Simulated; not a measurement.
## Si4H9O3F: molecular dynamics (part 1 of 3)

- system: Si4H9O3F
- method: RKS CAM-B3LYP-D4/STO-3G

It belongs to a series of runs on one base structure; here: dynamics from the start. Figures and captions count atoms from 1; the log counts them from 0 in places.

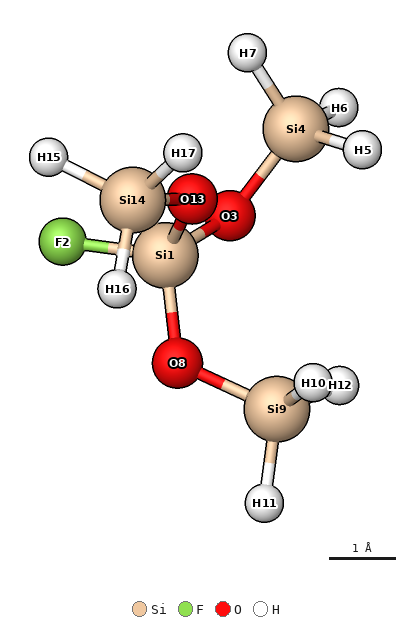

Figure 1. The input geometry (ball-and-stick view, seen at a tilt; atoms are numbered from 1 in the order of the input). Bond lengths as drawn: F–Si 1.62 Å, H–Si 1.44 to 1.45 Å and O–Si 1.65 to 1.69 Å.

## Results in brief

```tsv
quantity	value
outcome	finished
mean temperature over the second half	540 K
trajectory	143 steps, 71.5 fs
ensemble	nve
temperature in the input	1000.0 K
time step	0.5 fs
potential energy (last step)	−40022.8702 eV
mean-field energy (last step)	−40022.4084 eV
largest force (length of the vector) (last step)	3.113 eV/Å
hardware	1 thread of Arm Neoverse V1, 24 GiB of memory available, shared host
wall time	22 min
peak memory	0.24 GiB
```

## Remarks

So short a trajectory is not equilibrated.

## Input file
```yaml
crystal:
  periodic: [false, false, false]
  atoms:
    - { symbol: Si, position_ang: [-0.098233, -0.109283, 0.471263] }
    - { symbol: F, position_ang: [0.229812, 0.065879, 2.04356] }
    - { symbol: O, position_ang: [1.250792, 0.159726, -0.449704] }
    - { symbol: Si, position_ang: [1.920832, -1.10423, -1.340043] }
    - { symbol: H, position_ang: [1.034115, -1.564918, -2.380509] }
    - { symbol: H, position_ang: [3.108885, -0.571231, -1.952515] }
    - { symbol: H, position_ang: [2.289451, -2.229596, -0.516677] }
    - { symbol: O, position_ang: [-1.281596, 1.000399, 0.152844] }
    - { symbol: Si, position_ang: [-1.842441, 1.27395, -1.409651] }
    - { symbol: H, position_ang: [-2.511171, 0.104232, -1.934885] }
    - { symbol: H, position_ang: [-2.781628, 2.362869, -1.335952] }
    - { symbol: H, position_ang: [-0.775897, 1.623025, -2.320153] }
    - { symbol: O, position_ang: [-0.542145, -1.668384, 0.123516] }
    - { symbol: Si, position_ang: [-1.677998, -2.53543, 1.008719] }
    - { symbol: H, position_ang: [-1.194354, -2.835715, 2.336499] }
    - { symbol: H, position_ang: [-2.921171, -1.809681, 1.133864] }
    - { symbol: H, position_ang: [-1.914852, -3.766312, 0.300822] }
basis:
  gaussian: { orbitals: STO-3G }
hamiltonian:
  xc: cam_b3lyp
  dispersion: d4
md:
  timestep: 0.5
  n_steps: 143
  ensemble: nve
  temperature: 1000.0
  initial_velocities: maxwell_boltzmann
  seed: 476530
```

Run as:
```bash
dft run input.yaml --threads 1 --pin off --max-ram 2048MiB --backend cpu --events-out ev --progress --plain --runs-dir out
```

## Log
```
Engine: dft, aarch64-unknown-linux-gnu
Functional definition: CAM-B3LYP
  parameter alpha = 0.19
  parameter beta = 0.46
  parameter omega = 0.33/bohr
  parameter ac = 0.81
  exchange = (1 - alpha - beta)*b88_x + beta*b88_x_sr(omega) + alpha*exact_x + beta*exact_x_lr(omega)
  correlation = (1 - ac)*vwn5_c + ac*lyp_c
896 factors; integrals over basis functions are off by at most 1.3e-5 eV
349 factors; integrals over basis functions are off by at most 4.5e-7 eV
mean field evaluation 1: about -40016.5853 eV, gradient 4.4e1 eV
mean field evaluation 2: about -40020.6754 eV, gradient 3.0e1 eV
mean field evaluation 4: about -40023.2356 eV, gradient 9.2e-1 eV
mean field evaluation 8: about -40023.2047 eV, gradient 1.6e-2 eV
mean field -40023.20474459 eV, -1470.8256456610 hartree, gradient 3.6e-5 eV, S^2 0.000000; 0 other end points of the search recorded, 0 dependent functions left out
the calculation of the forces begins
reference -40023.20486562 eV, -1470.8256501090 hartree; 49, 49 occupied and 16, 16 virtual orbitals, 896 factors
md step     0: t =     0.00 fs  T =  1000.0 K  F+E_penalty+E_count = -40023.69070016 eV  E_kin = 1.938900 eV  conserved = -40021.75180018 eV  (23 SCF iters)
these checks for a lower state are left out or cut short: starts, cluster_reference, orbital_swaps, neighbouring_geometries, increment
896 factors; integrals over basis functions are off by at most 1.3e-5 eV
349 factors; integrals over basis functions are off by at most 4.5e-7 eV
mean field evaluation 16: about -40023.2137 eV, gradient 4.0e-3 eV
mean field -40023.17903233 eV, -1470.8247007532 hartree, gradient 8.0e-5 eV, S^2 0.000000; 0 other end points of the search recorded, 0 dependent functions left out
the calculation of the forces begins
reference -40023.17915341 eV, -1470.8247052026 hartree; 49, 49 occupied and 16, 16 virtual orbitals, 896 factors
md step     1: t =     0.50 fs  T =   986.5 K  F+E_penalty+E_count = -40023.66411388 eV  E_kin = 1.912739 eV  conserved = -40021.75137489 eV  (25 SCF iters, 3 dispersion substeps)
[... from here on the SCF iterations and repeated set-up lines of each step are left out, up to the last step ...]
md step     2: t =     1.00 fs  T =   949.0 K  F+E_penalty+E_count = -40023.59054465 eV  E_kin = 1.840015 eV  conserved = -40021.75053004 eV  (25 SCF iters, 3 dispersion substeps)
md step     3: t =     1.50 fs  T =   894.0 K  F+E_penalty+E_count = -40023.48288603 eV  E_kin = 1.733409 eV  conserved = -40021.74947660 eV  (25 SCF iters, 3 dispersion substeps)
md step     4: t =     2.00 fs  T =   829.9 K  F+E_penalty+E_count = -40023.35753055 eV  E_kin = 1.609104 eV  conserved = -40021.74842629 eV  (25 SCF iters, 3 dispersion substeps)
md step     5: t =     2.50 fs  T =   765.1 K  F+E_penalty+E_count = -40023.23099428 eV  E_kin = 1.483435 eV  conserved = -40021.74755975 eV  (25 SCF iters, 3 dispersion substeps)
md step     6: t =     3.00 fs  T =   706.6 K  F+E_penalty+E_count = -40023.11700201 eV  E_kin = 1.370000 eV  conserved = -40021.74700172 eV  (27 SCF iters, 3 dispersion substeps)
md step     7: t =     3.50 fs  T =   659.0 K  F+E_penalty+E_count = -40023.02445433 eV  E_kin = 1.277650 eV  conserved = -40021.74680452 eV  (28 SCF iters, 3 dispersion substeps)
md step     8: t =     4.00 fs  T =   623.9 K  F+E_penalty+E_count = -40022.95654894 eV  E_kin = 1.209601 eV  conserved = -40021.74694805 eV  (28 SCF iters, 3 dispersion substeps)
md step     9: t =     4.50 fs  T =   600.2 K  F+E_penalty+E_count = -40022.91105585 eV  E_kin = 1.163697 eV  conserved = -40021.74735922 eV  (28 SCF iters, 3 dispersion substeps)
md step    10: t =     5.00 fs  T =   584.6 K  F+E_penalty+E_count = -40022.88146879 eV  E_kin = 1.133532 eV  conserved = -40021.74793669 eV  (28 SCF iters, 3 dispersion substeps)
md step    11: t =     5.50 fs  T =   572.5 K  F+E_penalty+E_count = -40022.85865632 eV  E_kin = 1.110088 eV  conserved = -40021.74856830 eV  (28 SCF iters, 3 dispersion substeps)
md step    12: t =     6.00 fs  T =   558.9 K  F+E_penalty+E_count = -40022.83274135 eV  E_kin = 1.083609 eV  conserved = -40021.74913258 eV  (29 SCF iters, 3 dispersion substeps)
md step    13: t =     6.50 fs  T =   539.3 K  F+E_penalty+E_count = -40022.79513445 eV  E_kin = 1.045641 eV  conserved = -40021.74949389 eV  (29 SCF iters, 3 dispersion substeps)
md step    14: t =     7.00 fs  T =   511.2 K  F+E_penalty+E_count = -40022.74072652 eV  E_kin = 0.991215 eV  conserved = -40021.74951155 eV  (29 SCF iters, 3 dispersion substeps)
md step    15: t =     7.50 fs  T =   475.0 K  F+E_penalty+E_count = -40022.67005845 eV  E_kin = 0.920981 eV  conserved = -40021.74907741 eV  (29 SCF iters, 3 dispersion substeps)
md step    16: t =     8.00 fs  T =   434.6 K  F+E_penalty+E_count = -40022.59084244 eV  E_kin = 0.842653 eV  conserved = -40021.74818968 eV  (24 SCF iters, 3 dispersion substeps)
md step    17: t =     8.50 fs  T =   397.5 K  F+E_penalty+E_count = -40022.51772371 eV  E_kin = 0.770691 eV  conserved = -40021.74703251 eV  (29 SCF iters, 3 dispersion substeps)
md step    18: t =     9.00 fs  T =   373.0 K  F+E_penalty+E_count = -40022.46918093 eV  E_kin = 0.723193 eV  conserved = -40021.74598814 eV  (30 SCF iters, 3 dispersion substeps)
md step    19: t =     9.50 fs  T =   369.3 K  F+E_penalty+E_count = -40022.46154923 eV  E_kin = 0.716042 eV  conserved = -40021.74550755 eV  (24 SCF iters, 3 dispersion substeps)
md step    20: t =    10.00 fs  T =   390.1 K  F+E_penalty+E_count = -40022.50219739 eV  E_kin = 0.756327 eV  conserved = -40021.74587020 eV  (23 SCF iters, 3 dispersion substeps)
md step    21: t =    10.50 fs  T =   432.4 K  F+E_penalty+E_count = -40022.58539127 eV  E_kin = 0.838394 eV  conserved = -40021.74699679 eV  (29 SCF iters, 3 dispersion substeps)
md step    22: t =    11.00 fs  T =   487.4 K  F+E_penalty+E_count = -40022.69349733 eV  E_kin = 0.945011 eV  conserved = -40021.74848641 eV  (29 SCF iters, 3 dispersion substeps)
md step    23: t =    11.50 fs  T =   543.2 K  F+E_penalty+E_count = -40022.80302398 eV  E_kin = 1.053185 eV  conserved = -40021.74983910 eV  (29 SCF iters, 3 dispersion substeps)
md step    24: t =    12.00 fs  T =   588.8 K  F+E_penalty+E_count = -40022.89224882 eV  E_kin = 1.141558 eV  conserved = -40021.75069107 eV  (29 SCF iters, 3 dispersion substeps)
md step    25: t =    12.50 fs  T =   616.9 K  F+E_penalty+E_count = -40022.94695761 eV  E_kin = 1.196046 eV  conserved = -40021.75091162 eV  (29 SCF iters, 3 dispersion substeps)
md step    26: t =    13.00 fs  T =   625.2 K  F+E_penalty+E_count = -40022.96271457 eV  E_kin = 1.212146 eV  conserved = -40021.75056809 eV  (29 SCF iters, 3 dispersion substeps)
md step    27: t =    13.50 fs  T =   615.9 K  F+E_penalty+E_count = -40022.94403900 eV  E_kin = 1.194199 eV  conserved = -40021.74984004 eV  (29 SCF iters, 3 dispersion substeps)
md step    28: t =    14.00 fs  T =   594.5 K  F+E_penalty+E_count = -40022.90171723 eV  E_kin = 1.152771 eV  conserved = -40021.74894640 eV  (29 SCF iters, 3 dispersion substeps)
md step    29: t =    14.50 fs  T =   568.0 K  F+E_penalty+E_count = -40022.84940091 eV  E_kin = 1.101309 eV  conserved = -40021.74809222 eV  (29 SCF iters, 3 dispersion substeps)
md step    30: t =    15.00 fs  T =   543.0 K  F+E_penalty+E_count = -40022.80032341 eV  E_kin = 1.052880 eV  conserved = -40021.74744296 eV  (29 SCF iters, 3 dispersion substeps)
md step    31: t =    15.50 fs  T =   524.8 K  F+E_penalty+E_count = -40022.76465759 eV  E_kin = 1.017561 eV  conserved = -40021.74709634 eV  (29 SCF iters, 3 dispersion substeps)
md step    32: t =    16.00 fs  T =   516.2 K  F+E_penalty+E_count = -40022.74789476 eV  E_kin = 1.000816 eV  conserved = -40021.74707920 eV  (29 SCF iters, 3 dispersion substeps)
md step    33: t =    16.50 fs  T =   517.3 K  F+E_penalty+E_count = -40022.75035469 eV  E_kin = 1.002999 eV  conserved = -40021.74735591 eV  (25 SCF iters, 3 dispersion substeps)
md step    34: t =    17.00 fs  T =   526.0 K  F+E_penalty+E_count = -40022.76769352 eV  E_kin = 1.019842 eV  conserved = -40021.74785175 eV  (30 SCF iters, 3 dispersion substeps)
md step    35: t =    17.50 fs  T =   538.2 K  F+E_penalty+E_count = -40022.79207800 eV  E_kin = 1.043605 eV  conserved = -40021.74847347 eV  (30 SCF iters, 3 dispersion substeps)
md step    36: t =    18.00 fs  T =   549.1 K  F+E_penalty+E_count = -40022.81370309 eV  E_kin = 1.064582 eV  conserved = -40021.74912064 eV  (29 SCF iters, 3 dispersion substeps)
md step    37: t =    18.50 fs  T =   553.3 K  F+E_penalty+E_count = -40022.82247628 eV  E_kin = 1.072794 eV  conserved = -40021.74968255 eV  (29 SCF iters, 3 dispersion substeps)
md step    38: t =    19.00 fs  T =   546.6 K  F+E_penalty+E_count = -40022.80986823 eV  E_kin = 1.059837 eV  conserved = -40021.75003167 eV  (29 SCF iters, 3 dispersion substeps)
md step    39: t =    19.50 fs  T =   526.6 K  F+E_penalty+E_count = -40022.77096516 eV  E_kin = 1.020931 eV  conserved = -40021.75003367 eV  (30 SCF iters, 3 dispersion substeps)
md step    40: t =    20.00 fs  T =   493.6 K  F+E_penalty+E_count = -40022.70654122 eV  E_kin = 0.956958 eV  conserved = -40021.74958336 eV  (30 SCF iters, 3 dispersion substeps)
md step    41: t =    20.50 fs  T =   451.7 K  F+E_penalty+E_count = -40022.62454151 eV  E_kin = 0.875866 eV  conserved = -40021.74867575 eV  (30 SCF iters, 3 dispersion substeps)
md step    42: t =    21.00 fs  T =   408.7 K  F+E_penalty+E_count = -40022.53989942 eV  E_kin = 0.792414 eV  conserved = -40021.74748498 eV  (30 SCF iters, 3 dispersion substeps)
md step    43: t =    21.50 fs  T =   374.0 K  F+E_penalty+E_count = -40022.47160426 eV  E_kin = 0.725225 eV  conserved = -40021.74637907 eV  (29 SCF iters, 3 dispersion substeps)
md step    44: t =    22.00 fs  T =   356.5 K  F+E_penalty+E_count = -40022.43695869 eV  E_kin = 0.691161 eV  conserved = -40021.74579724 eV  (30 SCF iters, 3 dispersion substeps)
md step    45: t =    22.50 fs  T =   360.5 K  F+E_penalty+E_count = -40022.44494304 eV  E_kin = 0.698926 eV  conserved = -40021.74601706 eV  (29 SCF iters, 3 dispersion substeps)
md step    46: t =    23.00 fs  T =   384.3 K  F+E_penalty+E_count = -40022.49210507 eV  E_kin = 0.745133 eV  conserved = -40021.74697177 eV  (29 SCF iters, 3 dispersion substeps)
md step    47: t =    23.50 fs  T =   420.5 K  F+E_penalty+E_count = -40022.56359196 eV  E_kin = 0.815315 eV  conserved = -40021.74827734 eV  (30 SCF iters, 3 dispersion substeps)
md step    48: t =    24.00 fs  T =   458.7 K  F+E_penalty+E_count = -40022.63891163 eV  E_kin = 0.889457 eV  conserved = -40021.74945476 eV  (29 SCF iters, 3 dispersion substeps)
md step    49: t =    24.50 fs  T =   489.5 K  F+E_penalty+E_count = -40022.69924211 eV  E_kin = 0.949086 eV  conserved = -40021.75015652 eV  (29 SCF iters, 3 dispersion substeps)
md step    50: t =    25.00 fs  T =   506.8 K  F+E_penalty+E_count = -40022.73288839 eV  E_kin = 0.982622 eV  conserved = -40021.75026689 eV  (24 SCF iters, 3 dispersion substeps)
md step    51: t =    25.50 fs  T =   509.3 K  F+E_penalty+E_count = -40022.73730012 eV  E_kin = 0.987434 eV  conserved = -40021.74986651 eV  (30 SCF iters, 3 dispersion substeps)
md step    52: t =    26.00 fs  T =   499.7 K  F+E_penalty+E_count = -40022.71802587 eV  E_kin = 0.968879 eV  conserved = -40021.74914682 eV  (29 SCF iters, 3 dispersion substeps)
md step    53: t =    26.50 fs  T =   483.5 K  F+E_penalty+E_count = -40022.68584121 eV  E_kin = 0.937510 eV  conserved = -40021.74833157 eV  (30 SCF iters, 3 dispersion substeps)
md step    54: t =    27.00 fs  T =   467.1 K  F+E_penalty+E_count = -40022.65326459 eV  E_kin = 0.905641 eV  conserved = -40021.74762332 eV  (29 SCF iters, 3 dispersion substeps)
md step    55: t =    27.50 fs  T =   456.0 K  F+E_penalty+E_count = -40022.63134914 eV  E_kin = 0.884182 eV  conserved = -40021.74716669 eV  (30 SCF iters, 3 dispersion substeps)
md step    56: t =    28.00 fs  T =   454.0 K  F+E_penalty+E_count = -40022.62734814 eV  E_kin = 0.880318 eV  conserved = -40021.74703007 eV  (30 SCF iters, 3 dispersion substeps)
md step    57: t =    28.50 fs  T =   462.3 K  F+E_penalty+E_count = -40022.64356458 eV  E_kin = 0.896358 eV  conserved = -40021.74720697 eV  (30 SCF iters, 3 dispersion substeps)
md step    58: t =    29.00 fs  T =   479.5 K  F+E_penalty+E_count = -40022.67737566 eV  E_kin = 0.929739 eV  conserved = -40021.74763689 eV  (29 SCF iters, 3 dispersion substeps)
md step    59: t =    29.50 fs  T =   502.3 K  F+E_penalty+E_count = -40022.72212888 eV  E_kin = 0.973894 eV  conserved = -40021.74823495 eV  (30 SCF iters, 3 dispersion substeps)
md step    60: t =    30.00 fs  T =   525.9 K  F+E_penalty+E_count = -40022.76848559 eV  E_kin = 1.019574 eV  conserved = -40021.74891190 eV  (29 SCF iters, 3 dispersion substeps)
md step    61: t =    30.50 fs  T =   544.8 K  F+E_penalty+E_count = -40022.80589760 eV  E_kin = 1.056322 eV  conserved = -40021.74957546 eV  (29 SCF iters, 3 dispersion substeps)
md step    62: t =    31.00 fs  T =   553.9 K  F+E_penalty+E_count = -40022.82414281 eV  E_kin = 1.074016 eV  conserved = -40021.75012685 eV  (30 SCF iters, 3 dispersion substeps)
md step    63: t =    31.50 fs  T =   549.0 K  F+E_penalty+E_count = -40022.81499185 eV  E_kin = 1.064544 eV  conserved = -40021.75044739 eV  (29 SCF iters, 3 dispersion substeps)
md step    64: t =    32.00 fs  T =   528.0 K  F+E_penalty+E_count = -40022.77410088 eV  E_kin = 1.023688 eV  conserved = -40021.75041266 eV  (29 SCF iters, 3 dispersion substeps)
md step    65: t =    32.50 fs  T =   491.5 K  F+E_penalty+E_count = -40022.70292540 eV  E_kin = 0.952996 eV  conserved = -40021.74992897 eV  (29 SCF iters, 3 dispersion substeps)
md step    66: t =    33.00 fs  T =   444.1 K  F+E_penalty+E_count = -40022.61002040 eV  E_kin = 0.861018 eV  conserved = -40021.74900267 eV  (29 SCF iters, 3 dispersion substeps)
md step    67: t =    33.50 fs  T =   393.4 K  F+E_penalty+E_count = -40022.51066742 eV  E_kin = 0.762848 eV  conserved = -40021.74781969 eV  (24 SCF iters, 3 dispersion substeps)
md step    68: t =    34.00 fs  T =   349.2 K  F+E_penalty+E_count = -40022.42381033 eV  E_kin = 0.677068 eV  conserved = -40021.74674264 eV  (29 SCF iters, 3 dispersion substeps)
md step    69: t =    34.50 fs  T =   319.9 K  F+E_penalty+E_count = -40022.36640599 eV  E_kin = 0.620219 eV  conserved = -40021.74618699 eV  (29 SCF iters, 3 dispersion substeps)
md step    70: t =    35.00 fs  T =   309.9 K  F+E_penalty+E_count = -40022.34716377 eV  E_kin = 0.600771 eV  conserved = -40021.74639293 eV  (29 SCF iters, 3 dispersion substeps)
md step    71: t =    35.50 fs  T =   317.6 K  F+E_penalty+E_count = -40022.36298907 eV  E_kin = 0.615725 eV  conserved = -40021.74726445 eV  (29 SCF iters, 3 dispersion substeps)
md step    72: t =    36.00 fs  T =   336.3 K  F+E_penalty+E_count = -40022.40045449 eV  E_kin = 0.652042 eV  conserved = -40021.74841282 eV  (29 SCF iters, 3 dispersion substeps)
md step    73: t =    36.50 fs  T =   357.0 K  F+E_penalty+E_count = -40022.44164086 eV  E_kin = 0.692263 eV  conserved = -40021.74937754 eV  (29 SCF iters, 3 dispersion substeps)
md step    74: t =    37.00 fs  T =   372.0 K  F+E_penalty+E_count = -40022.47115014 eV  E_kin = 0.721302 eV  conserved = -40021.74984809 eV  (29 SCF iters, 3 dispersion substeps)
md step    75: t =    37.50 fs  T =   377.2 K  F+E_penalty+E_count = -40022.48102028 eV  E_kin = 0.731275 eV  conserved = -40021.74974497 eV  (29 SCF iters, 3 dispersion substeps)
md step    76: t =    38.00 fs  T =   372.9 K  F+E_penalty+E_count = -40022.47215606 eV  E_kin = 0.722974 eV  conserved = -40021.74918220 eV  (29 SCF iters, 3 dispersion substeps)
md step    77: t =    38.50 fs  T =   363.3 K  F+E_penalty+E_count = -40022.45274028 eV  E_kin = 0.704363 eV  conserved = -40021.74837756 eV  (29 SCF iters, 3 dispersion substeps)
md step    78: t =    39.00 fs  T =   354.5 K  F+E_penalty+E_count = -40022.43493455 eV  E_kin = 0.687365 eV  conserved = -40021.74756952 eV  (29 SCF iters, 3 dispersion substeps)
md step    79: t =    39.50 fs  T =   352.9 K  F+E_penalty+E_count = -40022.43115687 eV  E_kin = 0.684198 eV  conserved = -40021.74695933 eV  (29 SCF iters, 3 dispersion substeps)
```
